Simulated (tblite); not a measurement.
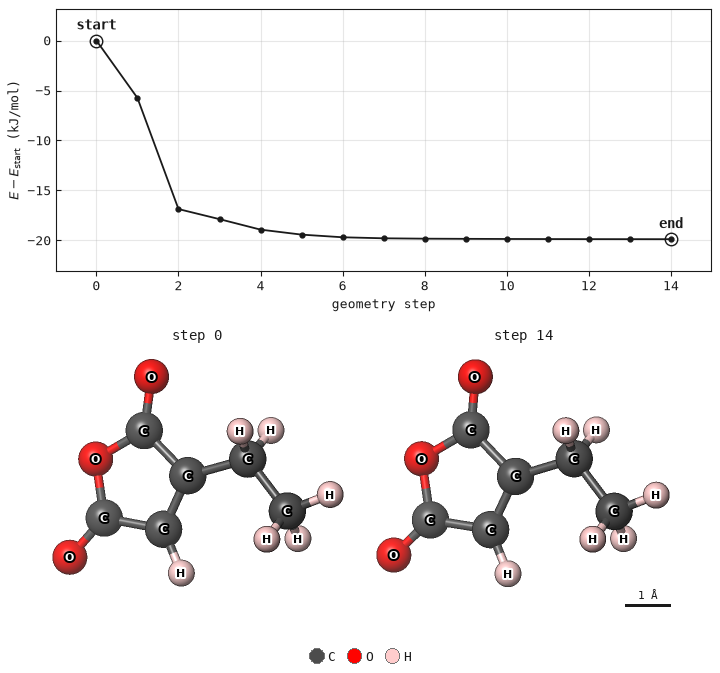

First and last geometry of a relaxation of C₆H₆O₃, with the history of the run. Style: ball-and-stick. Shown at a tilt.

Method: GFN2-xTB geometry optimisation, gas phase (tblite). 

**Read the history and describe the run.**

It converged. The largest move after the best rigid fit is that of an O atom, 0.069 Å. Largest moves by element: O 0.069 Å, C 0.046 Å, H 0.021 Å. Some distances before and after: C–O 1.336 → 1.384 Å, C–C 1.458 → 1.501 Å, C–O 1.222 → 1.191 Å, C–C 1.502 → 1.480 Å. Bond angles that change, for instance: C–C–O 124.0° → 130.2°, O–C–O 127.3° → 122.5°, C–C–O 125.4° → 128.5°. Over 14 geometry steps the energy falls by 19.9 kJ/mol. Cost: 0.07 s on 1 thread of Arm Neoverse V2, with other jobs on the host.
